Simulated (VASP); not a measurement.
# BaCd2As2: structure and properties in VASP, part 2 of 4

Wanted: the relaxed cell of BaCd2As2 and its properties. The start is a computed cell from the Materials Project.

VASP 6.6.1, plane waves and PAW; the level of theory is named at each step.

Still holding for the runs below: The gap is under twice the smearing width, so the edge states are partly filled and the run can't tell a small gap from a semimetal.

So far, gap on the k-mesh (eV): step 2 (relaxing cell and atoms (PBEsol)) 0.212.

### Step 3. Second relaxation

Level of this step: PBEsol; plane waves and PAW (Ba_sv, Cd, As) (VASP).

The basis stayed that of the start cell while the cell moved. A rerun from the cell reached resets it; the error of the finite cutoff stays.

INCAR reads:

```
SYSTEM = BaCd2As2
PREC = Accurate
ENCUT = 400
EDIFF = 1E-06
NELM = 100
ISMEAR = 1
SIGMA = 0.2
LREAL = .FALSE.
ALGO = Normal
GGA = PS
NBANDS = 28
LORBIT = 11
LWAVE = .FALSE.
LCHARG = .FALSE.
KPAR = 4
IBRION = 2
NSW = 60
ISIF = 3
EDIFFG = -0.01
```

POSCAR reads:

```
BaCd2As2
1.0
    4.5034127122      0.0000000000      0.0000000000
   -2.2517063561      3.9000698125      0.0000000000
    0.0000000000      0.0000000000      7.6309685096
Ba Cd As
1 2 2
Direct
    0.0000000000      0.0000000000      0.0000000000
    0.6666666700      0.3333333300      0.3702859332
    0.3333333300      0.6666666700      0.6297140668
    0.6666666700      0.3333333300      0.7375331473
    0.3333333300      0.6666666700      0.2624668527
```

KPOINTS reads:

```
Automatic mesh
0
Gamma
7 7 4
0 0 0
```

PAW data sets: Ba_sv, Cd and As (PBE family, release 64).

Command:

```
$ mpirun -np 4 vasp_std
```

The program printed:

```text
[banner, memory and clock lines left out]
running    4 mpi-ranks, on    1 nodes
 distrk:  each k-point on    1 cores,    4 groups
 distr:  one band on    1 cores,    1 groups

 POSCAR found type information on POSCAR BaCdAs
 POSCAR found :  3 types and       5 ions
 [... a notice as in an earlier step ...]

 LDA part: xc-table for (Slater+PW92), standard interpolation
 POSCAR, INCAR and KPOINTS ok, starting setup
 FFT: planning ... GRIDC
 FFT: planning ... GRID_SOFT
 FFT: planning ... GRID
 WAVECAR not read
 entering main loop
       N       E                     dE             d eps       ncg     rms          rms(c)
DAV:   1     0.252077889374E+03    0.25208E+03   -0.17860E+04  1568   0.116E+03
DAV:   2    -0.342477338550E+01   -0.25550E+03   -0.24741E+03  1740   0.297E+02
DAV:   3    -0.191433875822E+02   -0.15719E+02   -0.15609E+02  1932   0.741E+01
DAV:   4    -0.194637769528E+02   -0.32039E+00   -0.32009E+00  2204   0.808E+00
DAV:   5    -0.194681975410E+02   -0.44206E-02   -0.44202E-02  1928   0.808E-01    0.782E+00
DAV:   6    -0.179350635086E+02    0.15331E+01   -0.47082E+00  1808   0.168E+01    0.653E+00
DAV:   7    -0.178870342760E+02    0.48029E-01   -0.89864E-01  1792   0.423E+00    0.362E+00
DAV:   8    -0.178790655985E+02    0.79687E-02   -0.75525E-02  1904   0.250E+00    0.511E-01
DAV:   9    -0.178771278728E+02    0.19377E-02   -0.14242E-02  1872   0.110E+00    0.122E-01
DAV:  10    -0.178772134767E+02   -0.85604E-04   -0.13449E-03  1796   0.201E-01    0.615E-02
DAV:  11    -0.178772484792E+02   -0.35003E-04   -0.19364E-04  2052   0.846E-02    0.270E-02
DAV:  12    -0.178772725791E+02   -0.24100E-04   -0.38460E-05  1716   0.337E-02    0.111E-02
DAV:  13    -0.178772731464E+02   -0.56733E-06   -0.50721E-06  1580   0.146E-02
   1 F= -.17877273E+02 E0= -.17877478E+02  d E =-.178773E+02
 curvature:   0.00 expect dE= 0.000E+00 dE for cont linesearch  0.000E+00
 trial: gam= 0.00000 g(F)=  0.135E-06 g(S)=  0.846E-04 ort = 0.000E+00 (trialstep = 0.100E+01)
 search vector abs. value=  0.847E-04
 bond charge predicted
       N       E                     dE             d eps       ncg     rms          rms(c)
DAV:   1    -0.178780043490E+02   -0.73177E-03   -0.17866E-02  1656   0.115E+00    0.189E-01
DAV:   2    -0.178773875660E+02    0.61678E-03   -0.18424E-03  1840   0.459E-01    0.651E-02
DAV:   3    -0.178773167510E+02    0.70815E-04   -0.16431E-04  1792   0.918E-02    0.527E-02
DAV:   4    -0.178773041587E+02    0.12592E-04   -0.54753E-05  2164   0.451E-02    0.711E-03
DAV:   5    -0.178773038900E+02    0.26877E-06   -0.11805E-05  1888   0.327E-02    0.716E-03
DAV:   6    -0.178773044379E+02   -0.54794E-06   -0.11117E-06   964   0.914E-03
   2 F= -.17877304E+02 E0= -.17877508E+02  d E =-.312915E-04
 trial-energy change:   -0.000031  1 .order   -0.000033   -0.000085    0.000018
 step:   0.8225(harm=  0.8225)  dis= 0.00004  next Energy=   -17.877308 (dE=-0.348E-04)
 reached required accuracy - stopping structural energy minimisation
```

It took 19 s on 4 MPI ranks of Intel Xeon 6975P-C (Granite Rapids), shared host; peak memory 0.98 GiB.

OUTCAR, selected parts (step 3):

```text
  LATTYP: Found a hexagonal cell.
 ALAT       =     4.5034127122
 C/A-ratio  =     1.6944857150

The static configuration has the point symmetry D_3d.

 Found     28 irreducible k-points:

   dimension x,y,z NGX =    30 NGY =   30 NGZ =   50
   dimension x,y,z NGXF=    60 NGYF=   60 NGZF=  100

   ENCUT  =  400.0 eV  29.40 Ry    5.42 a.u.   7.34  7.34 12.44*2*pi/ulx,y,z

   NELECT =      44.0000    total number of electrons

 E-fermi :   2.9489

 k-point     1 :       0.0000    0.0000    0.0000
  band No.  band energies     occupation
    ...
     18       1.5650      2.00000
     19       1.5651      2.00000
     20       2.6956      2.07040
     21       2.8392      1.79106
     22       2.8392      1.79106
     23       3.0555      0.22488
     24       3.3064     -0.02985
     25       4.7104     -0.00000
     26       5.4494     -0.00000
     27       5.4494     -0.00000
    ...

 k-point     2 :       0.1429    0.0000    0.0000
  band No.  band energies     occupation
    ...
     18       0.6120      2.00000
     19       1.3820      2.00000
     20       1.4590      2.00000
     21       2.4220      2.00124
     22       2.4531      2.00254
     23       3.9186     -0.00000
     24       4.1439     -0.00000
     25       5.0925     -0.00000
     26       5.8284     -0.00000
     27       6.0412     -0.00000
    ...

  Total        0.0298166      0.0298166      0.0051481     -0.0000000      0.0000000      0.0000000
  in kB        0.3568970      0.3568970      0.0616218     -0.0000000      0.0000000      0.0000000
  external PRESSURE =       0.2584719 kB  Pullay stress =       0.0000000 kB

  energy-cutoff  :      400.00
  volume of cell :      133.85
      direct lattice vectors                 reciprocal lattice vectors
     4.502364452 -0.000000000 -0.000000000     0.222105520  0.128232682  0.000000000
    -2.251182226  3.899161993 -0.000000000     0.000000000  0.256465364  0.000000000
     0.000000000  0.000000000  7.624547956     0.000000000  0.000000000  0.131155316

 POSITION                                       TOTAL-FORCE (eV/Angst)
 -----------------------------------------------------------------------------------
      4.50236     -0.00000     -0.00000         0.000000      0.000000      0.000000
      2.25118      1.29972      2.82322        -0.000000      0.000000     -0.002946
     -0.00000      2.59944      4.80133         0.000000      0.000000      0.002946
      2.25118      1.29972      5.62332         0.000000      0.000000      0.005036
     -0.00000      2.59944      2.00123        -0.000000      0.000000     -0.005036
 -----------------------------------------------------------------------------------
    total drift:                                0.000000      0.000000     -0.000000

  FREE ENERGIE OF THE ION-ELECTRON SYSTEM (eV)
  ---------------------------------------------------
  free  energy   TOTEN  =       -17.8773044379 eV

  energy  without entropy=      -17.8779157534  energy(sigma->0) =      -17.87750821

 total charge
# of ion       s       p       d       tot
------------------------------------------
    1        2.011   5.584   0.352   7.947
    2        0.473   0.330   9.512  10.315
    3        0.473   0.330   9.512  10.315
    4        1.224   1.546   0.016   2.787
    5        1.224   1.546   0.016   2.787
--------------------------------------------------
tot          5.404   9.337  19.408  34.149

[... 3 parts as in an earlier step ...]

[... 7 further parts left out ...]
```

Little changed from the start: no atom moved by 0.005 Å and no cell edge by 0.1 %.

Numbers from this step:

```yaml
free_energy_toten: -17.88 eV
energy_at_zero_smearing: -17.88 eV
fermi_energy: 2.949 eV
pressure: 0.02585 GPa
scf_cycles_over_all_ionic_steps: 19
gap_on_the_k_mesh: 0.2163 eV
least_direct_gap_on_the_k_mesh: 0.2163 eV
```

It ends with a largest force of 0.005 eV/Å and a pressure of 0.03 GPa. The volume moved by only 0.13 %, so the volume is settled.

### Step 4. Single point with fields (PBEsol)

The relaxed cell gets a fresh self-consistent run, on a basis set for its own volume, to fix the density and to check the remaining stress.

INCAR, as its differences from that of step 3:

```diff
@@ -13,7 +13,5 @@
 LWAVE = .FALSE.
-LCHARG = .FALSE.
-KPAR = 4
-IBRION = 2
-NSW = 60
-ISIF = 3
-EDIFFG = -0.01
+LCHARG = .TRUE.
+ISIF = 2
+LELF = .TRUE.
+LVHAR = .TRUE.
```

POSCAR reads:

```
BaCd2As2
1.0
    4.5023644520      0.0000000000      0.0000000000
   -2.2511822260      3.8991619925      0.0000000000
    0.0000000000      0.0000000000      7.6245479560
Ba Cd As
1 2 2
Direct
    0.0000000000      0.0000000000      0.0000000000
    0.6666666700      0.3333333300      0.3702799853
    0.3333333300      0.6666666700      0.6297200147
    0.6666666700      0.3333333300      0.7375286196
    0.3333333300      0.6666666700      0.2624713804
```

KPOINTS is that of step 3.

Command:

```
$ mpirun -np 4 vasp_std
```

The program printed:

```text
[banner, memory and clock lines left out]
running    4 mpi-ranks, on    1 nodes
 distrk:  each k-point on    4 cores,    1 groups
 distr:  one band on    1 cores,    4 groups

 POSCAR found type information on POSCAR BaCdAs
 POSCAR found :  3 types and       5 ions
 [... a notice as in an earlier step ...]

 LDA part: xc-table for (Slater+PW92), standard interpolation
 POSCAR, INCAR and KPOINTS ok, starting setup
 FFT: planning ... GRIDC
 FFT: planning ... GRID_SOFT
 FFT: planning ... GRID
 WAVECAR not read
 entering main loop
       N       E                     dE             d eps       ncg     rms          rms(c)
DAV:   1     0.252902880782E+03    0.25290E+03   -0.17942E+04  1568   0.116E+03
DAV:   2    -0.340130735925E+01   -0.25630E+03   -0.24878E+03  1716   0.298E+02
DAV:   3    -0.191399886291E+02   -0.15739E+02   -0.15626E+02  1976   0.736E+01
DAV:   4    -0.194659686535E+02   -0.32598E+00   -0.32551E+00  2232   0.811E+00
DAV:   5    -0.194709485807E+02   -0.49799E-02   -0.49793E-02  1984   0.807E-01    0.784E+00
DAV:   6    -0.179352679125E+02    0.15357E+01   -0.46968E+00  1828   0.168E+01    0.654E+00
DAV:   7    -0.178868062703E+02    0.48462E-01   -0.89412E-01  1792   0.424E+00    0.363E+00
DAV:   8    -0.178786948081E+02    0.81115E-02   -0.74606E-02  1872   0.249E+00    0.510E-01
DAV:   9    -0.178767921128E+02    0.19027E-02   -0.13988E-02  1896   0.109E+00    0.124E-01
DAV:  10    -0.178768781311E+02   -0.86018E-04   -0.13216E-03  1780   0.200E-01    0.619E-02
DAV:  11    -0.178769138564E+02   -0.35725E-04   -0.19434E-04  2056   0.845E-02    0.268E-02
DAV:  12    -0.178769375913E+02   -0.23735E-04   -0.37668E-05  1716   0.333E-02    0.111E-02
DAV:  13    -0.178769382442E+02   -0.65285E-06   -0.45608E-06  1456   0.134E-02
   1 F= -.17876938E+02 E0= -.17877142E+02  d E =0.611842E-03
```

Wall time 14 s (4 MPI ranks); peak memory 0.62 GiB; 49 s of CPU time.

From OUTCAR (step 4):

```text
  LATTYP: Found a hexagonal cell.
 ALAT       =     4.5023644520
 C/A-ratio  =     1.6934541922

The static configuration has the point symmetry D_3d.

 Found     28 irreducible k-points:

   ENCUT  =  400.0 eV  29.40 Ry    5.42 a.u.   7.34  7.34 12.43*2*pi/ulx,y,z

   NELECT =      44.0000    total number of electrons

 E-fermi :   2.9488

 k-point     1 :       0.0000    0.0000    0.0000
  band No.  band energies     occupation
    ...
     18       1.5649      2.00000
     19       1.5649      2.00000
     20       2.6954      2.07039
     21       2.8391      1.79148
     22       2.8391      1.79148
     23       3.0553      0.22528
     24       3.3065     -0.02975
     25       4.7103     -0.00000
     26       5.4492     -0.00000
     27       5.4492     -0.00000
    ...

 k-point     2 :       0.1429    0.0000    0.0000
  band No.  band energies     occupation
    ...
     18       0.6120      2.00000
     19       1.3819      2.00000
     20       1.4588      2.00000
     21       2.4219      2.00124
     22       2.4529      2.00254
     23       3.9184     -0.00000
     24       4.1438     -0.00000
     25       5.0923     -0.00000
     26       5.8282     -0.00000
     27       6.0410     -0.00000
    ...

  Total        0.0231704      0.0231704     -0.0026502      0.0000000      0.0000000      0.0000000
  in kB        0.2773433      0.2773433     -0.0317220      0.0000000      0.0000000      0.0000000
  external PRESSURE =       0.1743215 kB  Pullay stress =       0.0000000 kB

  energy-cutoff  :      400.00
  volume of cell :      133.85
      direct lattice vectors                 reciprocal lattice vectors
     4.502364452  0.000000000  0.000000000     0.222105520  0.128232682  0.000000000
    -2.251182226  3.899161992  0.000000000     0.000000000  0.256465364  0.000000000
     0.000000000  0.000000000  7.624547956     0.000000000  0.000000000  0.131155316

 POSITION                                       TOTAL-FORCE (eV/Angst)
 -----------------------------------------------------------------------------------
      0.00000      0.00000      0.00000         0.000000      0.000000      0.000000
      2.25118      1.29972      2.82322         0.000000     -0.000000     -0.003480
     -0.00000      2.59944      4.80133         0.000000      0.000000      0.003480
      2.25118      1.29972      5.62332         0.000000      0.000000      0.005270
     -0.00000      2.59944      2.00123        -0.000000     -0.000000     -0.005270
 -----------------------------------------------------------------------------------
    total drift:                               -0.000000      0.000000     -0.000000

  FREE ENERGIE OF THE ION-ELECTRON SYSTEM (eV)
  ---------------------------------------------------
  free  energy   TOTEN  =       -17.8769382442 eV

  energy  without entropy=      -17.8775500863  energy(sigma->0) =      -17.87714219

 total charge
# of ion       s       p       d       tot
------------------------------------------
    1        2.011   5.584   0.352   7.947
    2        0.473   0.330   9.512  10.314
    3        0.473   0.330   9.512  10.314
    4        1.224   1.547   0.016   2.787
    5        1.224   1.547   0.016   2.787
--------------------------------------------------
tot          5.404   9.337  19.408  34.149

[... 4 parts as in an earlier step ...]

[... 6 further parts left out ...]
```

Numbers from this step:

| Item | Value |
| --- | --- |
| electronic steps | 13 |
| pressure | 0.01743 GPa |
| gap on the k-mesh | 0.2162 eV |
| least direct gap on the k-mesh | 0.2162 eV |

Valence electrons inside each PAW sphere by angular momentum. Sphere charges, by row:

| atom | s (e) | p (e) | d (e) | tot (e) |
| --- | --- | --- | --- | --- |
| Ba1 | 2.011 | 5.584 | 0.352 | 7.947 |
| Cd2 | 0.473 | 0.33 | 9.512 | 10.31 |
| Cd3 | 0.473 | 0.33 | 9.512 | 10.31 |
| As4 | 1.224 | 1.547 | 0.016 | 2.787 |
| As5 | 1.224 | 1.547 | 0.016 | 2.787 |

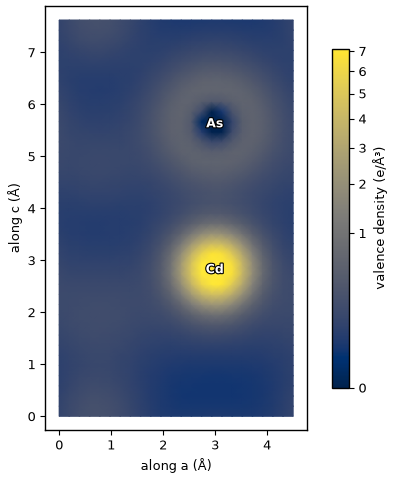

Valence density in the ac plane at fractional y = 0.333, with atoms of Cd and As within 0.2 Å of it. It is the smooth field of the valence electrons, not physical close to the nuclei. The colour scale is stretched toward low values.

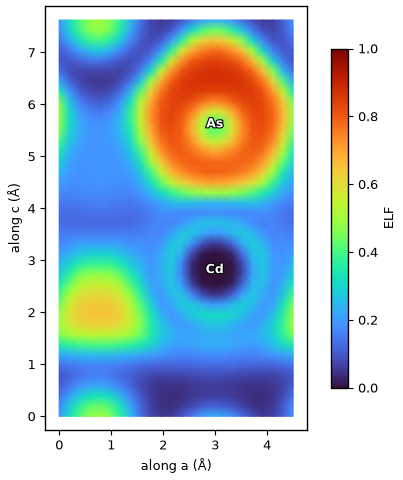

ELF in the ac plane at fractional y = 0.333, with atoms of Cd and As within 0.2 Å of it. It is the smooth field of the valence electrons, not physical close to the nuclei.

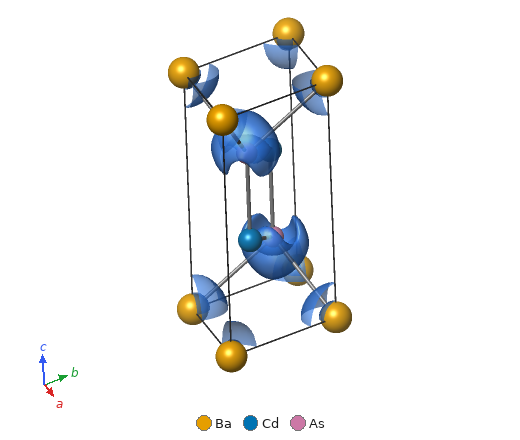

Surface of ELF = 0.81. Bonds to atoms that aren't drawn are left out.

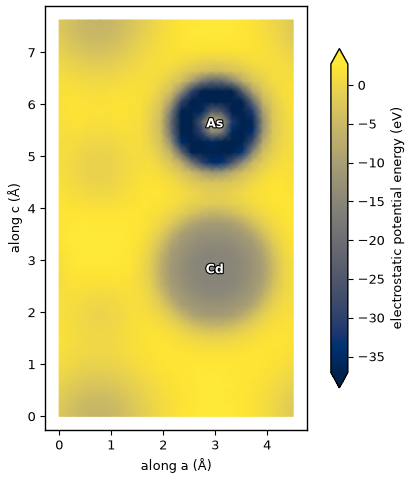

Electrostatic potential energy in the ac plane at fractional y = 0.333, with atoms of Cd and As within 0.2 Å of it. With pseudopotentials it is smooth inside the atoms' cores, unlike the true potential.

In this run the pressure is 0.02 GPa, small enough to go on.

(Continued in part 3 of 4.)

[Lines on the potential files, build, host, timing and source positions are cut from VASP's logs without a mark.]

[Logs are printed without paths, hosts, clocks, repeated set-up lines and the standing remarks that a program may print on its own settings, such as how far it seeks lower states.]

[Hosts, paths, dates, database ids (printed as entryN), source tags and the programs' standing remarks are cut or masked in the printed files.]

[A measured line is paired with the nearest computed mode of its activity, which favours agreement.]

[In band tables of VASP the shares of atoms and orbitals are scaled to a sum of 1 inside the atoms' spheres.]
